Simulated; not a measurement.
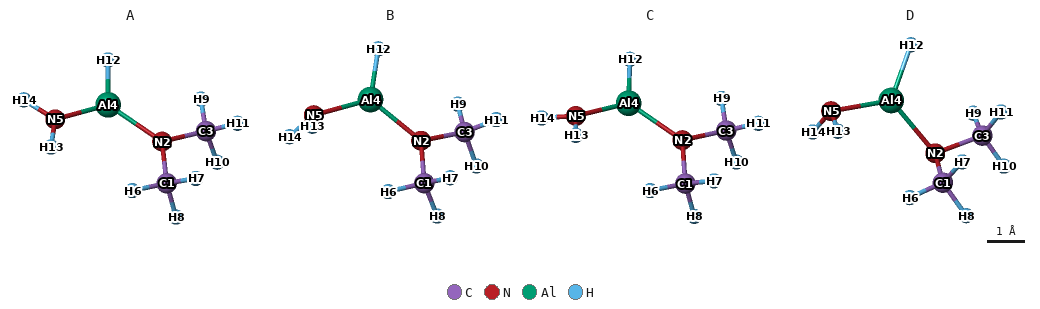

4 geometries from one relaxation of C₂H₉AlN₂ (coarse preliminary run), in shuffled order. Style: ball-and-stick. Shown at a tilt.

The start comes from a force field.

Theory: RKS PBE-D4/def2-SVP. Settings: force threshold 0.03 eV/Å; at most 200 steps.

Question: Put them in the order of the run, from the start to the converged end.

Answer: D, B, C, A. They are steps 0, 4, 7, 14, at +27.6 kcal/mol, +6.72 kcal/mol, +2.00 kcal/mol relative to the last. The largest move after the best rigid fit is that of H12, 1.26 Å. By element the largest moves are H 1.26 Å, N 0.53 Å, Al 0.27 Å, C 0.24 Å. Among the contacts that change: N2–Al4 1.946 → 1.804 Å, N5–H13 1.083 → 1.022 Å, Al4–N5 1.841 → 1.788 Å, Al4–H12 1.644 → 1.593 Å. Bond angles that change, for instance: Al4–N5–H13 105.5° → 127.5°, Al4–N5–H14 106.8° → 122.9°, C1–N2–Al4 109.6° → 124.7°. After 14 geometry steps the energy has fallen by 27.6 kcal/mol. Largest force component: 2.2 eV/Å at the start, 0.028 eV/Å at the end. The forces were under the threshold at step 11 (counted from 0), but the run went on from there. The run took 13 s on 4 threads of INTEL XEON PLATINUM 8581C @ 2.30GHz, with other jobs on the host.

Hardware: 4 threads of Intel Xeon Platinum 8581C. The machine was shared with other jobs. The program was a development build.
